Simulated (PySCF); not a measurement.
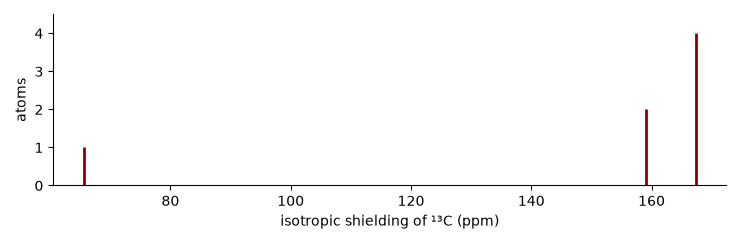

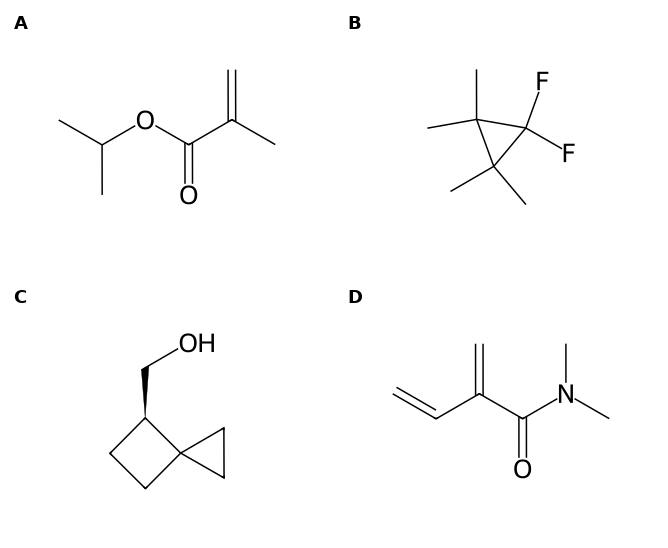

The sticks are computed shieldings of one of the molecules, for one fixed geometry (PBE0-D3(BJ)/def2-SVP) with near-equal lines merged to their mean. Low shielding means a high chemical shift. Method: GIAO PBE0/pcSseg-1 NMR shielding, non-relativistic, gas phase (PySCF 2.14.0).

### Which molecule gives this pattern?

B, `CC1(C)C(C)(C)C1(F)F`. Its 7 C atoms give lines at 65.6, 159.0 (2 atoms), 167.3 (4 atoms) ppm.

Timing: 4 timed runs behind this (PBE0/pcSseg-1 NMR shielding; inputs of 20 to 21 atoms) took 30 to 39 s of wall time each, on one thread (processor not recorded).
